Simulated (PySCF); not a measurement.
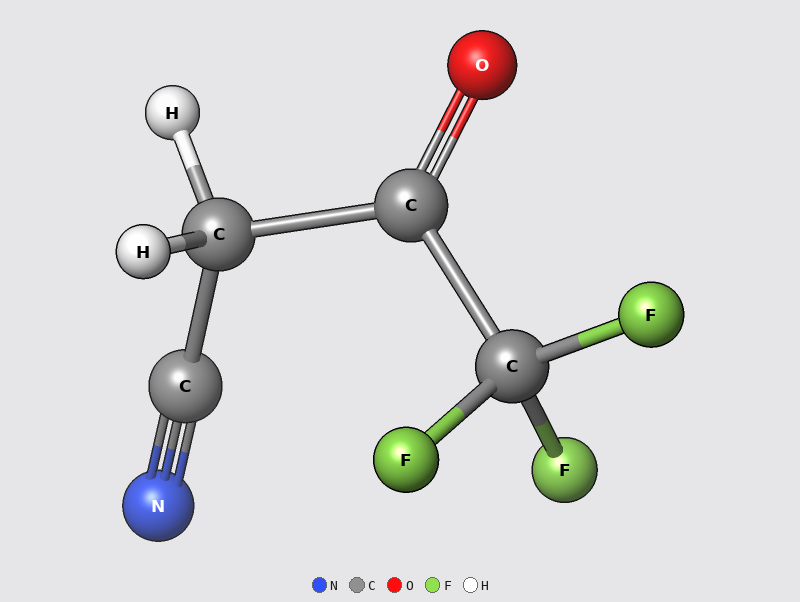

The picture shows a molecular structure as a ball-and-stick model.

What does the picture show?

Formula C4H2F3NO. Its SMILES string is `N#CCC(=O)C(F)(F)F`. It has no ring. Among its groups: ketone, nitrile, C–F bond. This geometry has C1 symmetry. Coordination: 1 C linear; 2 C tetrahedral; 1 C trigonal planar.

The parts below concern this one geometry. Atoms keep their numbers from picture to picture. The geometry was computed by an optimisation with PBE0-D3(BJ)/def2-SVP. No frequency run is at hand to confirm it as a minimum.

Shape

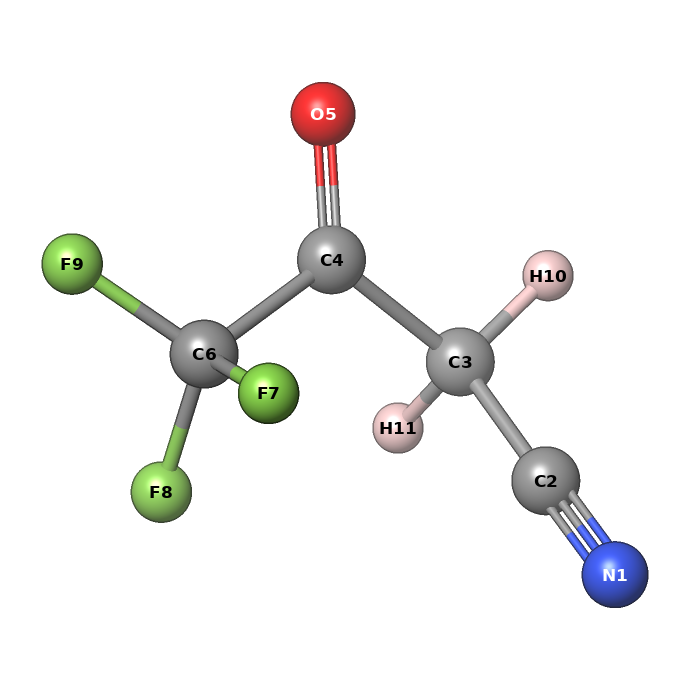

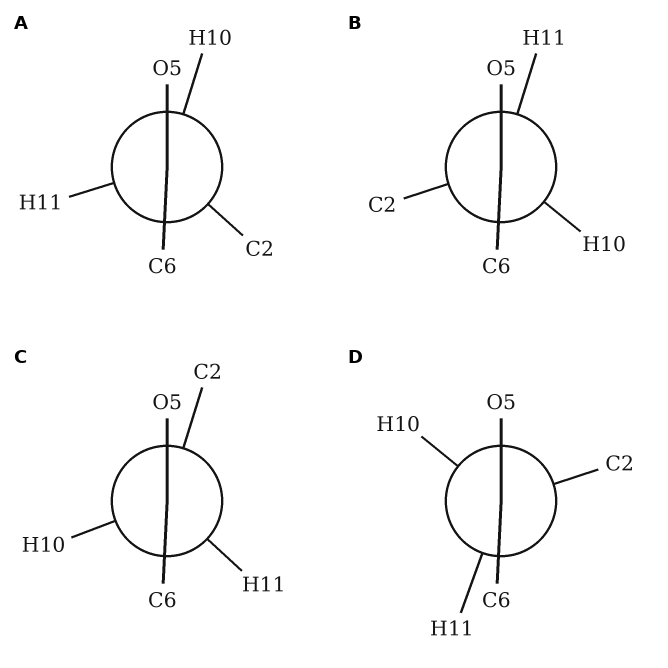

Depth is shown by fading: the farther an atom, the more it takes the colour of the background. Bonds that would overlap in a projection are set slightly apart. No frequency run is at hand to confirm it as a minimum.

Question: Which Newman projection shows the view along C4–C3, with C4 in front?

Answer: A. The torsion angle O5–C4–C3–C2 is 132°, anticlinal.

Levels of theory compared

No frequency run is at hand to confirm it as a minimum. Program: PySCF 2.14.0.

Tabulate HOMO energy (eV), dipole (D) at these levels: PBE0/def2-SVPD; PBE0/def2-SVPD in chloroform (IEF-PCM); PBE0/def2-SVPD in cyclohexane (IEF-PCM); PBE0/pcSseg-1 in chloroform (IEF-PCM); PBE0/pcSseg-1 in cyclohexane (IEF-PCM).

```csv
level,HOMO energy (eV),dipole (D)
PBE0/def2-SVPD,−9.11,2.99
PBE0/def2-SVPD in chloroform (IEF-PCM),−8.91,3.71
PBE0/def2-SVPD in cyclohexane (IEF-PCM),−8.99,3.37
PBE0/pcSseg-1 in chloroform (IEF-PCM),−8.83,3.63
PBE0/pcSseg-1 in cyclohexane (IEF-PCM),−8.91,3.32
```

Quadrupole coupling

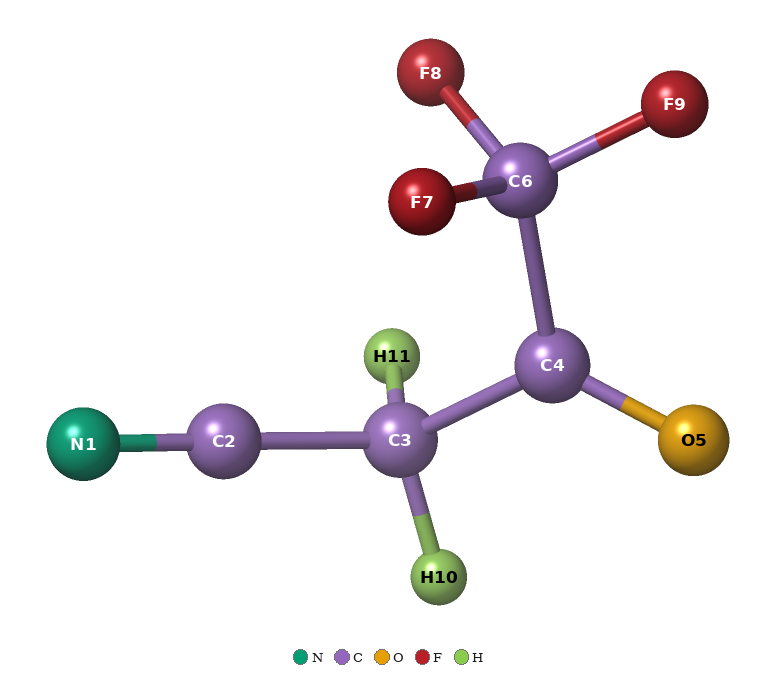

No frequency run is at hand to confirm it as a minimum. Electric field gradients from the ground-state density, PBE0/pcSseg-1 in chloroform (IEF-PCM) (PySCF 2.14.0), non-relativistic apart from any core potentials.

Give the largest field-gradient component, the quadrupole coupling constant and the asymmetry for 14N at N1 (Q = 20.44 mb), 17O at O5 (Q = −25.6 mb), 2H at H10 (Q = 2.86 mb), 2H at H11 (Q = 2.86 mb).

```csv
atom,V_zz (a.u.),e²qQ/h (MHz),η
N1,−0.908,−4.36,0.09
O5,−2.076,12.49,0.62
H10,0.277,0.186,0.04
H11,0.271,0.182,0.05
```

NMR shielding

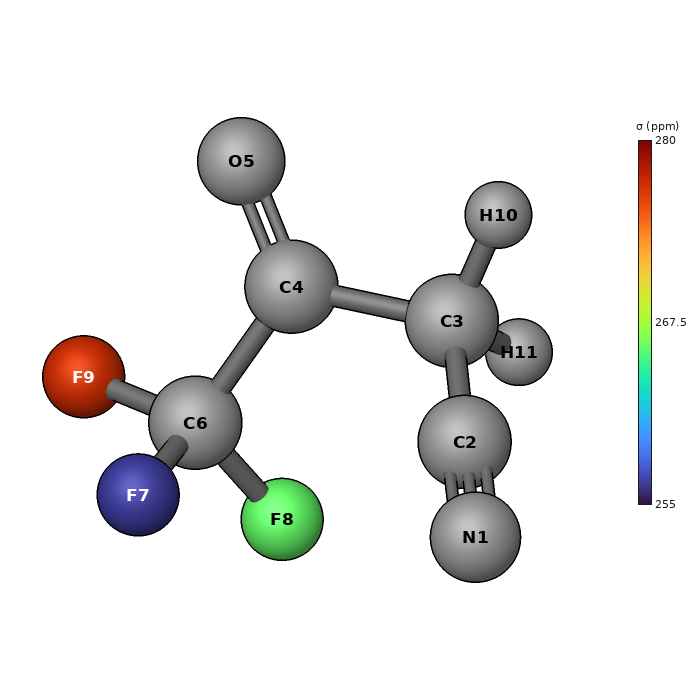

Atoms are coloured by their isotropic NMR shieldings (F only, the others grey). No frequency run is at hand to confirm it as a minimum. Level of theory: GIAO PBE0/pcSseg-1 NMR shielding, non-relativistic, IEF-PCM cyclohexane (PySCF 2.14.0).

List the isotropic NMR shieldings of the F atoms.

```json
{"atom": "F7", "σ (ppm)": "256.6"}
{"atom": "F8", "σ (ppm)": "265.8"}
{"atom": "F9", "σ (ppm)": "276.8"}
```

Wall times with 11 atoms in the input: PBE0/pcSseg-1 NMR shielding (2 runs), 35 to 37 s each; TDDFT PBE0/def2-SVPD (3 runs), 58 to 75 s each; PBE0-D3(BJ)/def2-SVP geometry optimisation, 2 min. They ran on one thread of Arm Neoverse N1. The times give a sense of scale, and aren't a controlled comparison. The hosts were shared with other jobs.
